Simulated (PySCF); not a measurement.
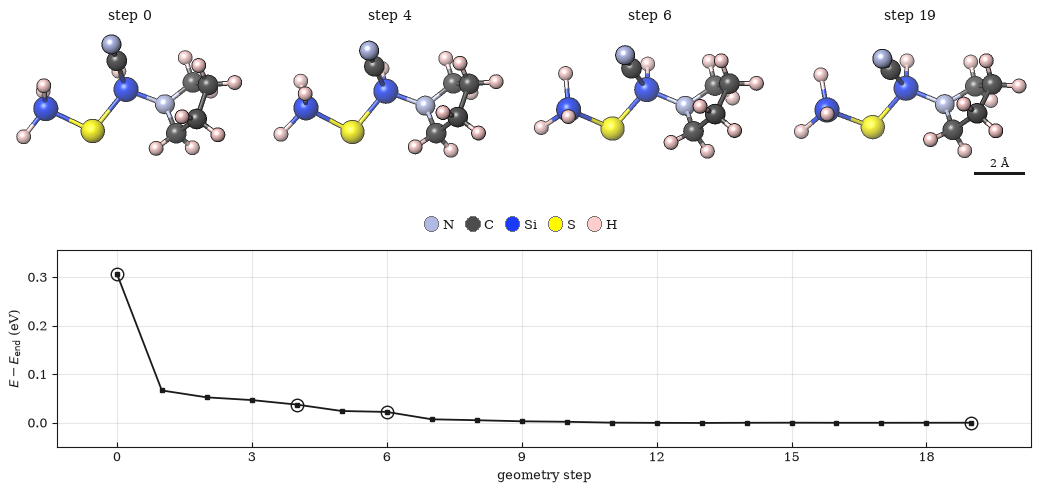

Frames of a relaxation of C5H12N2SSi2, marked on the history of the run. A ball-and-stick model, seen face on.

The start comes from GFN2-xTB. Its atoms were then displaced at random by about 0.01 Å.

These are results of PBE0-D3(BJ)/def2-SVP geometry optimisation, gas phase in PySCF 2.14.0, density-fitted response routines, not measurements. 

Question: What happens along the run?

Answer: The energy falls by 0.307 eV in 19 geometry steps. An H atom moves most after the best rigid fit: 1.21 Å. Largest moves by element: H 1.21 Å, S 0.93 Å, N 0.70 Å, C 0.44 Å, Si 0.20 Å. Some distances before and after: S–Si 2.109 → 2.165 Å, S–Si 2.173 → 2.132 Å, H–Si 1.455 → 1.490 Å, C–H 1.069 → 1.100 Å. Among the angles between lasting bonds that change: H–Si–H 115.4° → 110.3°, C–Si–N 115.9° → 111.5°, Si–N–C 121.2° → 125.2°. Among other motions, torsion angles change about N–Si by about 30°, S–Si by about 30°. The run took 14 min on 1 thread of Intel(R) Xeon(R) Processor @ 2.70GHz, on a shared host. From step 0 to 4: an H atom moves most (0.50 Å), energy −0.270 eV. From step 4 to 6: H atoms move most (0.96 Å), energy −0.015 eV. From step 6 to 19: an H atom moves most (0.31 Å), energy −0.022 eV.
